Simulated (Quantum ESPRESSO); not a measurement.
# Ru(0001), 5 layers against a metal electrode: a series in the charge of the slab, part 2 of 4

Wanted: a table for Ru(0001), 5 layers against a metal electrode against the charge of the slab, and what can be fitted to it.

Quantum ESPRESSO 7.5; plane-wave DFT, PBE, GBRV ultrasoft pseudopotentials.

So far. Step 2 (Relaxing cell and ions of the reference):  The last row is no step: it is a fresh SCF in the final cell with a new plane-wave basis, -0 meV from the row before.

## 3. Relaxation with pw.x of the reference

What the set-up leaves free in this member is relaxed.

System of this step: Ru(0001), 5 layers. The cell holds 5 atoms: 5 Ru. Cell: a = 2.720 Å, b = 2.720 Å, c = 23.623 Å, α = 90.0°, β = 90.0°, γ = 60.0°. It derives from Ru. Vacuum lies along c.

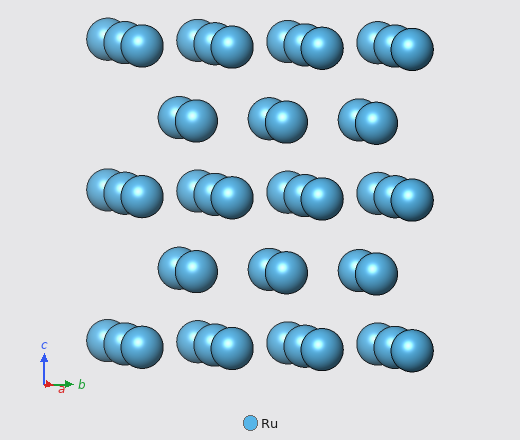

The cell of this step (ruthenium blue). 2×3×1 cells are drawn. Some periodic images of atoms are drawn too.

Input file ref.relax.in:

```
&control
  prefix = 'ref.relax'
  outdir = './out'
  pseudo_dir = './pseudo'
  nstep = 40
  forc_conv_thr = 0.001
  calculation = 'relax'
/
&system
  ibrav = 0
  nat = 5
  ntyp = 1
  ecutwfc = 40
  ecutrho = 200
  occupations = 'smearing'
  smearing = 'mv'
  degauss = 0.02
/
&electrons
  conv_thr = 1e-08
  mixing_beta = 0.4
  electron_maxstep = 120
  mixing_mode = 'local-TF'
/
&ions
/
ATOMIC_SPECIES
  Ru  101.0700  ru_pbe_v1.2.uspp.F.UPF
CELL_PARAMETERS angstrom
  2.72024410200000 0.00000000000000 0.00000000000000
  1.36012205100000 2.35580049682679 0.00000000000000
  0.00000000000000 0.00000000000000 23.62295310377553
ATOMIC_POSITIONS crystal
  Ru  0.000000000000 0.000000000000 0.318422661504
  Ru  0.666666666700 0.666666666700 0.409211330752
  Ru  0.000000000000 0.000000000000 0.500000000000 0 0 0
  Ru  0.666666666700 0.666666666700 0.590788669248
  Ru  0.000000000000 0.000000000000 0.681577338496
K_POINTS automatic
  12 12 1 0 0 0
```

Run with:

```
$ OMP_NUM_THREADS=1 mpirun -n 4 pw.x -nk 4 -in ref.relax.in > ref.relax.out
```

What it wrote:

```text
[banner, memory and clock lines left out]
Program PWSCF v.7.5 starts

          URL

     Message from routine setup:
     using ibrav=0 with symmetry is DISCOURAGED, use correct ibrav instead

     G-vector sticks info

     bravais-lattice index     =            0
     lattice parameter (alat)  =       5.1405  a.u.
     unit-cell volume          =    1021.5913 (a.u.)^3
     number of atoms/cell      =            5
     number of atomic types    =            1
     number of electrons       =        80.00
     number of Kohn-Sham states=           48
     kinetic-energy cutoff     =      40.0000  Ry
     charge density cutoff     =     200.0000  Ry
     scf convergence threshold =      1.0E-08
     mixing beta               =       0.4000
     number of iterations used =            8  local-TF  mixing
     energy convergence thresh.=      1.0E-04
     force convergence thresh. =      1.0E-03
     Exchange-correlation= SLA  PW   PBE  PBE
                           (   1   4   3   4   0   0   0)
     nstep                     =           40

     celldm(1)=   5.140516  celldm(2)=   0.000000  celldm(3)=   0.000000
     celldm(4)=   0.000000  celldm(5)=   0.000000  celldm(6)=   0.000000

     crystal axes: (cart. coord. in units of alat)
               a(1) = (   1.000000   0.000000   0.000000 )
               a(2) = (   0.500000   0.866025   0.000000 )
               a(3) = (   0.000000   0.000000   8.684130 )

     reciprocal axes: (cart. coord. in units 2 pi/alat)
               b(1) = (  1.000000 -0.577350  0.000000 )
               b(2) = (  0.000000  1.154701  0.000000 )
               b(3) = (  0.000000  0.000000  0.115153 )

     PseudoPot. # 1 for Ru read from file:
     ./pseudo/ru_pbe_v1.2.uspp.F.UPF
     Pseudo is Ultrasoft + core correction, Zval = 16.0
     Generated by new atomic code, or converted to UPF format
     Using radial grid of  967 points,  6 beta functions with:
                l(1) =   0
                l(2) =   0
                l(3) =   1
                l(4) =   1
                l(5) =   2
                l(6) =   2
     Q(r) pseudized with  8 coefficients,  rinner =    1.300   1.300   1.300
                                                       1.300   1.300

     atomic species   valence    mass     pseudopotential
     Ru               16.00   101.07000     Ru( 1.00)

     12 Sym. Ops. (no inversion) found

   Cartesian axes

     site n.     atom                  positions (alat units)
         1        Ru     tau(   1) = (   0.0000000   0.0000000   2.7652238  )
         2        Ru     tau(   2) = (   1.0000000   0.5773503   3.5536443  )
         3        Ru     tau(   3) = (   0.0000000   0.0000000   4.3420649  )
         4        Ru     tau(   4) = (   1.0000000   0.5773503   5.1304855  )
         5        Ru     tau(   5) = (   0.0000000   0.0000000   5.9189061  )

     number of k points=    19  Marzari-Vanderbilt smearing, width (Ry)=  0.0200
                       cart. coord. in units 2pi/alat
        k(    1) = (   0.0000000   0.0000000   0.0000000), wk =   0.0138889
        k(    2) = (   0.0000000   0.0962250   0.0000000), wk =   0.0833333
        k(    3) = (   0.0000000   0.1924501   0.0000000), wk =   0.0833333
        k(    4) = (   0.0000000   0.2886751   0.0000000), wk =   0.0833333
        k(    5) = (   0.0000000   0.3849002   0.0000000), wk =   0.0833333
        k(    6) = (   0.0000000   0.4811252   0.0000000), wk =   0.0833333
        k(    7) = (   0.0000000  -0.5773503   0.0000000), wk =   0.0416667
        k(    8) = (   0.0833333   0.1443376   0.0000000), wk =   0.0833333
        k(    9) = (   0.0833333   0.2405626   0.0000000), wk =   0.1666667
        k(   10) = (   0.0833333   0.3367877   0.0000000), wk =   0.1666667
        k(   11) = (   0.0833333   0.4330127   0.0000000), wk =   0.1666667
        k(   12) = (   0.0833333  -0.6254628   0.0000000), wk =   0.1666667
        k(   13) = (   0.1666667   0.2886751   0.0000000), wk =   0.0833333
        k(   14) = (   0.1666667   0.3849002   0.0000000), wk =   0.1666667
        k(   15) = (   0.1666667  -0.6735753   0.0000000), wk =   0.1666667
        k(   16) = (   0.1666667  -0.5773503   0.0000000), wk =   0.0833333
        k(   17) = (   0.2500000  -0.7216878   0.0000000), wk =   0.0833333
        k(   18) = (   0.2500000  -0.6254628   0.0000000), wk =   0.1666667
        k(   19) = (   0.3333333  -0.5773503   0.0000000), wk =   0.0277778

     Dense  grid:    48843 G-vectors     FFT dimensions: (  24,  24, 216)

     Smooth grid:    35045 G-vectors     FFT dimensions: (  24,  24, 180)

     Initial potential from superposition of free atoms

     starting charge      74.9999, renormalised to      80.0000

     negative rho (up, down):  4.052E-01 0.000E+00
     Starting wfcs are   65 randomized atomic wfcs

     per-process dynamical memory:    59.7 Mb

     Self-consistent Calculation

     iteration #  1     ecut=    40.00 Ry     beta= 0.40
     Davidson diagonalization with overlap
     ethr =  1.00E-02,  avg # of iterations =  2.7

     negative rho (up, down):  4.037E-01 0.000E+00

     total energy              =    -971.79141818 Ry
     estimated scf accuracy    <       8.62679594 Ry

     iteration #  2     ecut=    40.00 Ry     beta= 0.40
     Davidson diagonalization with overlap
     ethr =  1.00E-02,  avg # of iterations =  1.0

     negative rho (up, down):  4.215E-01 0.000E+00

     total energy              =    -970.38237193 Ry
     estimated scf accuracy    <       3.24347689 Ry

     iteration #  3     ecut=    40.00 Ry     beta= 0.40
     Davidson diagonalization with overlap
     ethr =  4.05E-03,  avg # of iterations =  2.3

     negative rho (up, down):  4.286E-01 0.000E+00

     total energy              =    -971.12681140 Ry
     estimated scf accuracy    <       0.12869524 Ry

     iteration #  4     ecut=    40.00 Ry     beta= 0.40
     Davidson diagonalization with overlap
     ethr =  1.61E-04,  avg # of iterations =  4.6

     negative rho (up, down):  4.392E-01 0.000E+00

     total energy              =    -971.13677963 Ry
     estimated scf accuracy    <       0.01546064 Ry

     iteration #  5     ecut=    40.00 Ry     beta= 0.40
     Davidson diagonalization with overlap
     ethr =  1.93E-05,  avg # of iterations =  4.6

     negative rho (up, down):  4.400E-01 0.000E+00

     total energy              =    -971.13928417 Ry
     estimated scf accuracy    <       0.02183680 Ry

     iteration #  6     ecut=    40.00 Ry     beta= 0.40
     Davidson diagonalization with overlap
     ethr =  1.93E-05,  avg # of iterations =  1.5

[...]
negative rho (up, down):  3.995E-01 0.000E+00

     total energy              =    -971.13870263 Ry
     estimated scf accuracy    <       0.00000023 Ry

     iteration # 10     ecut=    40.00 Ry     beta= 0.40
     Davidson diagonalization with overlap
     ethr =  2.86E-10,  avg # of iterations =  3.2

     negative rho (up, down):  3.995E-01 0.000E+00

     total energy              =    -971.13870264 Ry
     estimated scf accuracy    <       0.00000030 Ry

     iteration # 11     ecut=    40.00 Ry     beta= 0.40
     Davidson diagonalization with overlap
     ethr =  2.86E-10,  avg # of iterations =  1.5

     negative rho (up, down):  3.995E-01 0.000E+00

     total energy              =    -971.13870265 Ry
     estimated scf accuracy    <       0.00000001 Ry

     iteration # 12     ecut=    40.00 Ry     beta= 0.40
     Davidson diagonalization with overlap
     ethr =  1.68E-11,  avg # of iterations =  3.6

     negative rho (up, down):  3.995E-01 0.000E+00

     total energy              =    -971.13870265 Ry
     estimated scf accuracy    <          2.2E-09 Ry

     iteration # 13     ecut=    40.00 Ry     beta= 0.40
     Davidson diagonalization with overlap
     ethr =  2.80E-12,  avg # of iterations =  1.6

     negative rho (up, down):  3.995E-01 0.000E+00

     total energy              =    -971.13870265 Ry
     estimated scf accuracy    <          5.1E-10 Ry

     iteration # 14     ecut=    40.00 Ry     beta= 0.40
     Davidson diagonalization with overlap
     ethr =  6.42E-13,  avg # of iterations =  3.6

     negative rho (up, down):  3.995E-01 0.000E+00

     End of self-consistent calculation

          k = 0.0000 0.0000 0.0000 (  4349 PWs)   bands (ev):

   -65.2699 -65.2505 -65.0564 -64.7963 -64.7960 -35.6304 -35.4424 -34.9679
   -34.8431 -34.8431 -34.8281 -34.8281 -34.6475 -34.6462 -34.6462 -34.5638
   -34.3747 -34.3747 -34.3745 -34.3745   0.3541   1.2433   1.9049   2.2313
     2.2788   5.1572   5.1572   5.1886   5.1886   5.2962   5.4651   5.4795
     5.4795   5.7646   5.7646   5.8008   6.0424   6.0424   6.6897   6.9957
     6.9957   7.7055   7.7055   8.4007   8.5519   8.5519   9.0678   9.0678

          k = 0.0000 0.0962 0.0000 (  4317 PWs)   bands (ev):

   -65.2618 -65.2434 -65.0508 -64.7903 -64.7900 -35.6117 -35.4339 -35.0040
   -34.8962 -34.8568 -34.8403 -34.8361 -34.7136 -34.6560 -34.6223 -34.5743
   -34.4187 -34.4155 -34.3852 -34.3849   0.5986   1.4774   2.1050   2.4510
     2.5154   4.8901   4.9486   4.9597   5.3278   5.3355   5.3524   5.5195
     5.5505   5.6513   5.8653   5.8752   6.0317   6.2216   6.5814   6.8987
     6.9372   7.4621   7.6536   7.9085   8.0199   8.5179   8.8822   9.0920

          k = 0.0000 0.1925 0.0000 (  4331 PWs)   bands (ev):

   -65.2396 -65.2239 -65.0356 -64.7740 -64.7738 -35.5597 -35.4156 -35.1192
   -35.0331 -34.8938 -34.8733 -34.8431 -34.8348 -34.6828 -34.6265 -34.6165
   -34.5292 -34.5106 -34.4138 -34.4134   1.2526   2.0553   2.5734   2.9765
     3.0609   4.3740   4.4550   4.5146   4.8574   5.2242   5.3405   5.7173
     5.7342   5.7528   6.0302   6.1586   6.1933   6.2341   6.5501   6.7253
     6.9454   7.0431   7.5623   7.6326   8.2798   8.4475   9.1354   9.3482

          k = 0.0000 0.2887 0.0000 (  4363 PWs)   bands (ev):

   -65.2088 -65.1971 -65.0150 -64.7516 -64.7515 -35.4886 -35.4124 -35.2831
   -35.2089 -34.9782 -34.9436 -34.9181 -34.8619 -34.7197 -34.7154 -34.7091
   -34.6008 -34.5841 -34.4527 -34.4521   1.9842   2.4566   2.8178   3.1656
     3.2983   3.8323   4.1862   4.3440   4.5193   5.2132   5.2613   5.7122
     5.8737   5.9847   6.0271   6.2324   6.4418   6.5105   6.9624   7.3173
     7.4494   7.6566   7.7901   7.9894   8.4583   8.7864   9.1741   9.4929

          k = 0.0000 0.3849 0.0000 (  4383 PWs)   bands (ev):

   -65.1775 -65.1702 -64.9947 -64.7291 -64.7291 -35.4810 -35.4662 -35.3843
   -35.3654 -35.0943 -34.9926 -34.9625 -34.9355 -34.8323 -34.7686 -34.7569
   -34.6294 -34.6252 -34.4913 -34.4905   2.1663   2.3078   2.5304   2.9163
     3.0094   3.4673   3.9342   4.1728   4.4072   5.4424   5.6447   5.7434
     5.9573   6.1623   6.2587   6.9872   7.1354   7.4800   7.8561   8.2731
     8.2733   8.4118   8.4682   8.7631   8.7799   9.2605   9.4647   9.6063

          k = 0.0000 0.4811 0.0000 (  4397 PWs)   bands (ev):

   -65.1542 -65.1504 -64.9801 -64.7126 -64.7126 -35.5899 -35.5587 -35.4611
   -35.3540 -35.1712 -35.0280 -34.9950 -34.9948 -34.8835 -34.8005 -34.7842
   -34.6549 -34.6461 -34.5196 -34.5185   1.9987   2.0617   2.1704   2.4843
     2.9044   3.1794   3.6515   3.9563   4.4035   5.2416   5.5139   5.8575
     6.2991   6.7870   6.8688   7.1467   8.2548   8.4220   8.5606   9.0187
     9.1213   9.3009   9.3971   9.4361   9.5899   9.7581   9.9770  10.4972

          k = 0.0000-0.5774 0.0000 (  4402 PWs)   bands (ev):

   -65.1456 -65.1431 -64.9748 -64.7066 -64.7066 -35.6333 -35.5995 -35.4954
   -35.3469 -35.2012 -35.0408 -35.0066 -35.0043 -34.8913 -34.8193 -34.7942
   -34.6614 -34.6557 -34.5298 -34.5287   1.9263   1.9631   2.0216   2.3274
     2.8477   3.0642   3.5413   3.8771   4.3818   5.1696   5.4544   5.8136
     6.4812   7.0874   7.1225   7.1691   8.5556   8.6466   8.8605   9.3380
     9.3721   9.4725   9.6338   9.8963   9.9191  10.4068  10.9455  11.5669

          k = 0.0833 0.1443 0.0000 (  4343 PWs)   bands (ev):

   -65.2466 -65.2301 -65.0404 -64.7792 -64.7789 -35.5763 -35.4203 -35.0795
   -34.9868 -34.8889 -34.8694 -34.8373 -34.7922 -34.6792 -34.6197 -34.5996
   -34.4940 -34.4820 -34.4072 -34.4072   1.0541   1.8962   2.4549   2.8390
     2.9299   4.4949   4.5883   4.5992   4.9537   5.3383   5.3696   5.6347
     5.6719   5.7461   5.8947   6.0029   6.1204   6.3190   6.6125   6.7077
     7.0008   7.0375   7.5481   7.6817   8.1034   8.4658   9.1403   9.2641

          k = 0.0833 0.2406 0.0000 (  4343 PWs)   bands (ev):

   -65.2201 -65.2069 -65.0225 -64.7598 -64.7596 -35.5137 -35.4074 -35.2156
   -35.1359 -34.9579 -34.9192 -34.8996 -34.8429 -34.7196 -34.6669 -34.6623
   -34.5828 -34.5613 -34.4470 -34.4468   1.8059   2.4735   2.9063   3.3268
     3.3435   4.0775   4.1820   4.2472   4.5400   5.0809   5.1394   5.4601
     5.5063   5.8736   6.0331   6.2570   6.2767   6.5837   6.6271   7.0903
     7.3078   7.3968   7.6979   7.9317   8.4535   8.4771   9.2468   9.4051

          k = 0.0833 0.3368 0.0000 (  4380 PWs)   bands (ev):

   -65.1890 -65.1801 -65.0021 -64.7374 -64.7373 -35.4524 -35.4272 -35.3616
   -35.2987 -35.0577 -34.9792 -34.9758 -34.8882 -34.7861 -34.7562 -34.7411
   -34.6137 -34.6126 -34.4921 -34.4920   2.3436   2.5781   2.8837   3.1412
     3.3319   3.5695   4.1486   4.2755   4.3666   5.2014   5.2443   5.3955
     5.8224   5.9607   6.1399   6.3779   6.4071   6.8674   7.3399   7.8226
     7.8568   8.1026   8.4189   8.7148   8.8390   8.9825   9.5643   9.5877

          k = 0.0833 0.4330 0.0000 (  4385 PWs)   bands (ev):

   -65.1617 -65.1567 -64.9847 -64.7179 -64.7178 -35.5307 -35.5038 -35.4170
   -35.3601 -35.1409 -35.0318 -35.0270 -34.9552 -34.8671 -34.7943 -34.7811
   -34.6453 -34.6343 -34.5310 -34.5306   2.2443   2.3187   2.4983   2.8002
     3.0846   3.3473   3.9182   4.1410   4.3421   5.0689   5.6133   5.7653
     5.9966   6.2378   6.4533   6.9728   7.2610   7.5471   8.1156   8.3444
     8.4930   8.8626   9.1389   9.2623   9.3589  10.0117  10.1327  10.6078

          k = 0.0833-0.6255 0.0000 (  4379 PWs)   bands (ev):

   -65.1457 -65.1432 -64.9747 -64.7066 -64.7066 -35.6075 -35.5740 -35.4757
   -35.3380 -35.1895 -35.0619 -35.0573 -34.9764 -34.8950 -34.8160 -34.8126
   -34.6563 -34.6501 -34.5535 -34.5528   2.0872   2.1262   2.2383   2.5033
     3.0128   3.1556   3.7110   4.0166   4.3692   4.9930   5.5660   5.5661
     6.4121   6.6234   6.8432   7.2610   8.1057   8.1508   8.4333   8.9914
     9.0396   9.3089   9.3396   9.5908   9.6304  11.2205  11.4154  11.8588

          k = 0.1667 0.2887 0.0000 (  4357 PWs)   bands (ev):

   -65.1932 -65.1837 -65.0048 -64.7404 -64.7403 -35.4533 -35.4121 -35.3307
   -35.2614 -35.0570 -34.9955 -34.9648 -34.8687 -34.7875 -34.7387 -34.7197
   -34.6078 -34.6068 -34.5040 -34.5028   2.5252   2.
[key lines of the parts left out:]
the Fermi energy is     8.0019 ev
convergence has been achieved in  13 iterations
```

Run time: 7 min. Hardware: 4 MPI ranks of Intel Xeon at 2.70GHz, shared host; peak memory 0.52 GiB; 28 min of CPU time.

The steps of the relaxation:

```
step  energy less that of the first step (eV)  largest force (eV/Å)
   1                                   0.0000                0.7414
   2                                  -0.0341                0.4703
   3                                  -0.0530                0.2043
   4                                  -0.0555                0.0972
   5                                  -0.0560                0.0961
   6                                  -0.0567                0.0841
   7                                  -0.0575                0.0603
   8                                  -0.0582                0.0230
```

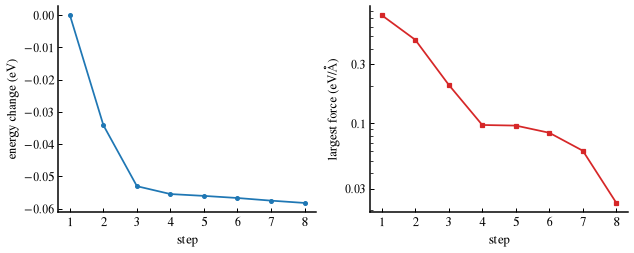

Energy and largest force along the relaxation.

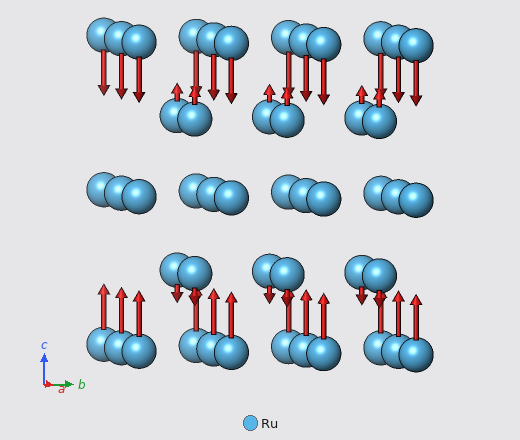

Displacements in the relaxation, exaggerated; the longest in the cell stands for 0.06 Å. 2×3×1 cells are drawn. Some periodic images of atoms are drawn too.

The atoms that moved most (Å):

```
atom     dx     dy      dz  length
 Ru5  0.000  0.000  -0.056   0.056
 Ru1  0.000  0.000   0.056   0.056
 Ru4  0.000  0.000   0.023   0.023
 Ru2  0.000  0.000  -0.023   0.023
```

The relaxation lowers the energy by 12 meV an atom. On the free atoms the largest force ends at 0.023 eV/Å.

This step gave:

| Quantity | Value |
| --- | --- |
| free energy | -13213.0159 eV |
| Fermi energy | 8.002 eV |

(Part 2 of 4 ends here.)

[Logs are printed without paths, hosts, clocks, repeated set-up lines and the standing remarks that a program may print on its own settings, such as how far it seeks lower states.]

[Hosts, paths, dates, database ids (printed as entryN), source tags and the programs' standing remarks are cut or masked in the printed files.]

[Maps of the electrostatic potential energy from the unnamed code leave out the sawtooth potential of an applied field or a dipole correction, so their vacuum need not be flat; planar profiles and work functions include it.]
